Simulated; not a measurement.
# ZrP3Os: a trial structure relaxed, part 2 of 2

Where does this trial cell of ZrP3Os go when cell and atoms are let free?

DFT PBE, scalar-relativistic, plane waves, PAW.

**4. Spin check on a coarse mesh**

Input file input.yaml:

```yaml
crystal:
  lattice:
    - [4.5959242139, 0.0, 0.0]
    - [0.0, 4.5959242139, 0.0]
    - [0.0, 0.0, 4.5959242139]
  atoms:
    - { symbol: Zr, position: [0.5, 0.5, 0.5], spin: 1.0 }
    - { symbol: P, position: [0.5, 0.0, 0.0] }
    - { symbol: P, position: [0.0, 0.5, 0.0] }
    - { symbol: P, position: [0.0, 0.0, 0.5] }
    - { symbol: Os, position: [0.0, 0.0, 0.0], spin: 1.0 }
basis:
  ecutwfc: 420
kpoints:
  mp_grid: { grid: [4, 4, 4] }
hamiltonian:
  xc: pbe
scf:
  occupations: { method: gaussian, width: 0.1 }
  lower_state_search: "off"
output:
  forces: true
  stress: true
  eigenvalues: true
  populations: true
magnetization:
  spin_polarized: true
```

On the command line:

```
dft run input.yaml --threads 1 --pin off --max-ram 2560MiB --backend cpu --events-out ev --progress --plain --runs-dir out
```

Log, shortened:

```text
[...]
SCF converged after 20 iterations
Magnetization: 0.0001 μB (21.5000 up, 21.5000 down)
Absolute magnetization: 0.0001 μB (∫|ρ↑−ρ↓|, with the PAW one-centre terms)
Spin contamination: 0.0000 ħ² per cell (⟨S²⟩ above its minimum at these occupations)
Per-site moments (μB) at R_I (Å): [(2.7409496437314842e-5, 1.340546285705609), (-1.503992437281911e-7, 0.947909369116875), (-1.5039924391806437e-7, 0.947909369116875), (-1.503992438657601e-7, 0.947909369116875), (1.0326290463232487e-5, 0.947909369116875)]
Free energy (F): -17832.723979 eV
[...]
E sigma→0 (E₀):  -17832.708306 eV
Entropy (-TS):   -0.031346 eV (-6.269 meV/atom)
Fermi energy:    11.617532 eV
[...]
--- Forces (eV/Å), atoms counted from 1 ---
  atom   1  Zr     0.00000000     0.00000000     0.00000000
  atom   2  P     -0.00000000    -0.00000000     0.00000000
  atom   3  P      0.00000000     0.00000000    -0.00000000
  atom   4  P      0.00000000    -0.00000000     0.00000000
  atom   5  Os    -0.00000000     0.00000000     0.00000000
[...]
--- Stress (GPa, compression-positive) ---
       -0.016804       0.000000       0.000000
        0.000000      -0.016804       0.000000
        0.000000       0.000000      -0.016804
  P = ⅓ Tr σ = -0.0168 GPa (-0.168 kbar)
--- Band table (eV; the first three rows and the last of 20) ---
[...]
--- Löwdin populations: 5 sites ---
  site symbol       q [e]    m [muB]
     0     Zr     11.3032     0.0000
     1      P      5.2230    -0.0000
     2      P      5.2230    -0.0000
     3      P      5.2230    -0.0000
     4     Os     15.6893     0.0000
  spilling = 0.007870 (of n_electrons = 43.000000)
```

It took 8.1 s on 1 thread of Intel Xeon Platinum 8259CL at 2.50GHz (Skylake/Cascade Lake), shared host; peak memory 0.44 GiB.

Per atom:

```tsv
atom	Löwdin electrons
Zr1	11.30
P2	5.22
P3	5.22
P4	5.22
Os5	15.69
```

The Löwdin counts miss 0.34 of the 43 electrons, which the atomic orbitals do not span, so they are no charges.

The same cell is solved with trial moments on Os and Zr. The largest site moment that stays is 0.00 μB and the cell's total 0.00 μB. The workflow keeps spin only above 0.25 μB on a site, so the next run goes without spin.

**5. Final relaxation**

The end of the coarse run is made exact in the group found at a tolerance of 0.06 Å and reduced to its primitive cell.

Input file input.yaml:

```yaml
crystal:
  lattice:
    - [4.5959242139, 0.0, 0.0]
    - [0.0, 4.5959242139, 0.0]
    - [0.0, 0.0, 4.5959242139]
  atoms:
    - { symbol: Zr, position: [0.5, 0.5, 0.5] }
    - { symbol: P, position: [0.5, 0.0, 0.0] }
    - { symbol: P, position: [0.0, 0.5, 0.0] }
    - { symbol: P, position: [0.0, 0.0, 0.5] }
    - { symbol: Os, position: [0.0, 0.0, 0.0] }
basis:
  ecutwfc: 420
kpoints:
  mp_grid: { grid: [8, 8, 8] }
hamiltonian:
  xc: pbe
scf:
  occupations: { method: gaussian, width: 0.1 }
output:
  forces: true
  stress: true
  eigenvalues: true
  write_density: true
  write_potential: true
  elf: true
  volumetric_format: npy
relax:
  adjacent_minimum: "off"
  f_tol: 0.01
  max_steps: 80
  cell: { stress_tol: 0.05 }
```

On the command line:

```
dft run input.yaml --threads 1 --pin off --max-ram 2560MiB --backend cpu --events-out ev --progress --plain --runs-dir out
```

Log, shortened:

```text
Warning: RAYON_NUM_THREADS=1 ignored (pool sized by the plan → 1); use --threads N
[...]
[... 5 set-up lines as earlier in the session ...]
[...]
Crystal: 5 atoms, lattice volume = 97.077 Å³
Basis set: ecut = 420 eV, 1863 PW (Γ), exchange–correlation on 64×64×64 points (8 copies of the dense FFT grid, shifted against one another)
Bands: 27, of which v1, the nominal top of the filled ones, is band 22 counted from 1 (21 counted from 0)
[... 2 set-up lines as earlier in the session ...]
k-points: 35 of 512
[...]
  atom   5  Os    -0.00000000     0.00000000    -0.00000000
[...]
--- Stress (GPa, compression-positive) ---
       -0.027519       0.000000       0.000000
        0.000000      -0.027519       0.000000
        0.000000       0.000000      -0.027519
  P = ⅓ Tr σ = -0.0275 GPa (-0.275 kbar)
--- Band table (eV; the first three rows and the last of 35) ---
[... band rows left out ...]
[...]
--- Relaxed structure (1 steps of the walk, 1 accepted, 1 SCFs on fresh bases) ---
  F+E_penalty+E_count = -17832.83938194 eV   max|allowed force component| = 5.990e-29 eV/Å   (the final SCF, on the basis selected at the relaxed cell)
  cell:  # Å, volume = 97.0775 Å³
    - [4.5959242139, 0.0, 0.0]
    - [0.0, 4.5959242139, 0.0]
    - [0.0, 0.0, 4.5959242139]
  atoms:
    - { symbol: Zr, position: [0.49999999999999994, 0.49999999999999994, 0.49999999999999994] }
    - { symbol: P, position: [0.49999999999999994, 0.0, 0.0] }
    - { symbol: P, position: [0.0, 0.49999999999999994, 0.0] }
    - { symbol: P, position: [0.0, 0.0, 0.49999999999999994] }
    - { symbol: Os, position: [0.0, 0.0, 0.0] }
```

Run time: 15 s. Hardware: 1 thread of Intel Xeon Platinum 8259CL at 2.50GHz (Skylake/Cascade Lake), shared host; peak memory 0.47 GiB.

Relaxation path:

| step | E - E(step 1) (eV/cell) | largest force component (eV/Å) | pressure (GPa) | volume (Å³) |
| --- | --- | --- | --- | --- |
| 1 | 0.0000 | 0.0000 | -0.03 | 97.08 |
| 2 | 0.0000 | 0.0000 | -0.03 | 97.08 |

Step 1 is the start. Step 2 repeats the geometry before it on a plane-wave basis chosen anew for that cell, so its energy need not be comparable with the rows above.

|  | before | after | change |
| --- | --- | --- | --- |
| a (Å) | 4.596 | 4.596 | 0.0 % |
| b (Å) | 4.596 | 4.596 | 0.0 % |
| c (Å) | 4.596 | 4.596 | 0.0 % |
| volume (Å³/atom) | 19.42 | 19.42 | 0.0 % |
| shortest distance (Å) | 2.298 | 2.298 | 0.0 % |
| space group (0.01 Å) | Pm-3m | Pm-3m | same |

The run keeps the 48 symmetry operations of the start, so it could not have lowered the symmetry.

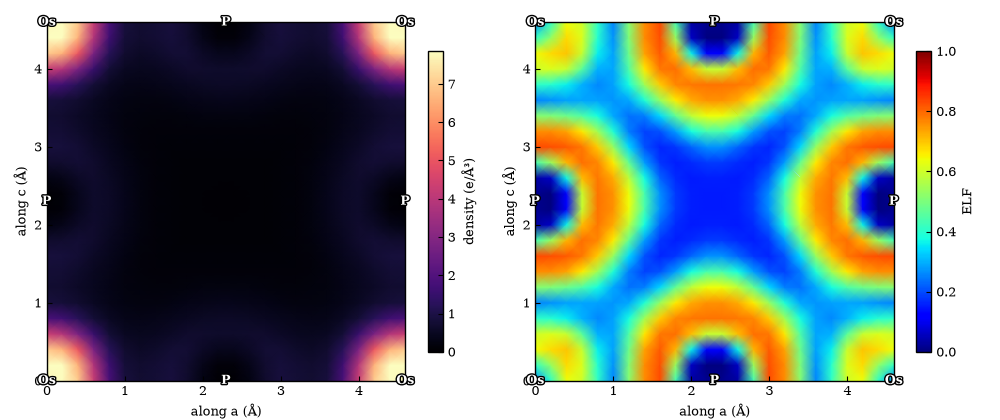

Density (left) and ELF (right) in a lattice plane of the grid's cell (edges 4.60 and 4.60 Å, at 0.000 of the third edge), which holds P and Os. Only atoms in the plane are labelled. Both are smooth fields of the valence electrons: close to the nuclei they are not physical.

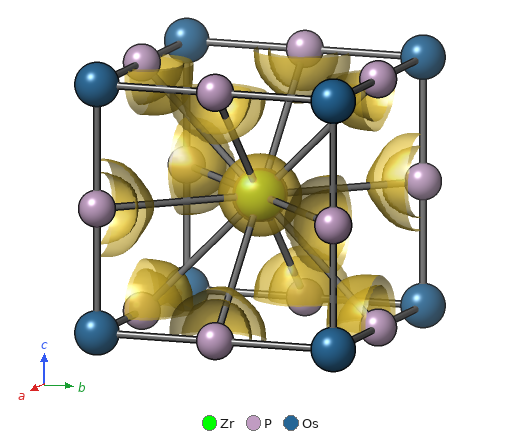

Surface of ELF = 0.77, drawn in one cell.

Outside the cores ELF peaks at 0.83 in the shell around P, 0.7 Å from P.

**6. Outcome**

This closing draws on all 2 parts. Changes of volume or cell count from the first structure of part 1.

| quantity | value |
| --- | --- |
| symmetry at the end (tolerance 0.05 Å) | space group Pm-3m (No. 221) |
| conventional cell | a = 4.596 Å, b = 4.596 Å, c = 4.596 Å, α = 90.00°, β = 90.00°, γ = 90.00° |
| volume | 19.42 Å³/atom |
| energy over the elements, black P | +0.52 eV/atom |
| gap on the mesh | none (metal) |

**Reading.** The space group Pm-3m (No. 221) is kept, and the volume per atom grows by 2.4 % from the first guess. The formation energy is positive, so the separate elements lie lower. No finished test with a distortion of lower symmetry is shown, so the end may be a saddle point. The runs treat Os without spin-orbit coupling. Other magnetic orders were not searched.
